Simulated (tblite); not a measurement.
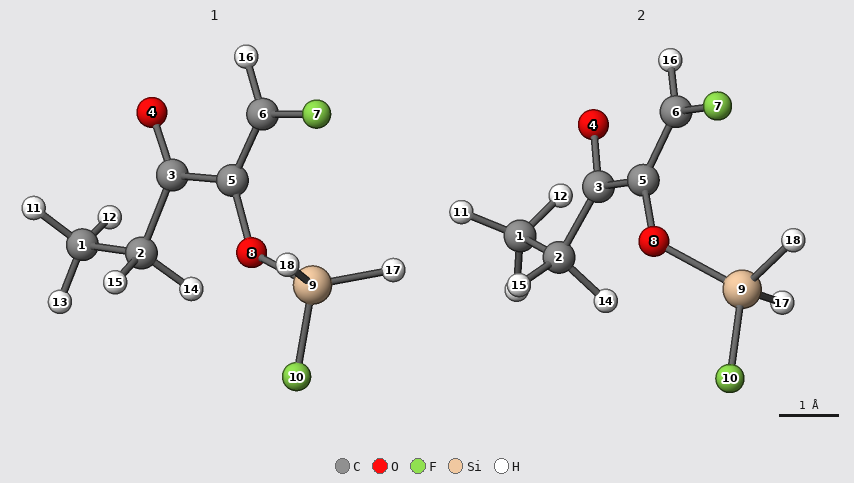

Two geometries of C5H8F2O2Si, drawn at one scale. One is the start of a relaxation, the other its converged end. The picture is a ball-and-stick view, seen from a free direction.

Theory: GFN2-xTB geometry optimisation, gas phase in tblite. 

### Which of the two is the end point?

Structure 1 is the relaxed one. H18 moves most after the best rigid fit: 1.54 Å. Largest moves by element: H 1.54 Å, O 0.88 Å, F 0.82 Å, C 0.39 Å, Si 0.15 Å. Near-neighbour distances that change, for instance: Si9–F10 1.701 → 1.599 Å, O8–Si9 1.731 → 1.631 Å, C3–O4 1.269 → 1.208 Å, C3–C5 1.452 → 1.499 Å. Bond angles that change, for instance: O8–Si9–F10 112.3° → 97.7°, C2–C3–C5 125.3° → 114.2°, H17–Si9–H18 108.5° → 118.1°. Among other motions, groups turn about C5–O8 by about 70°, C1–C2 by about 25°. After 145 geometry steps the energy has fallen by 28.1 kcal/mol. Cost: 1.2 s on 1 thread of Arm Neoverse V1, with other jobs on the host.
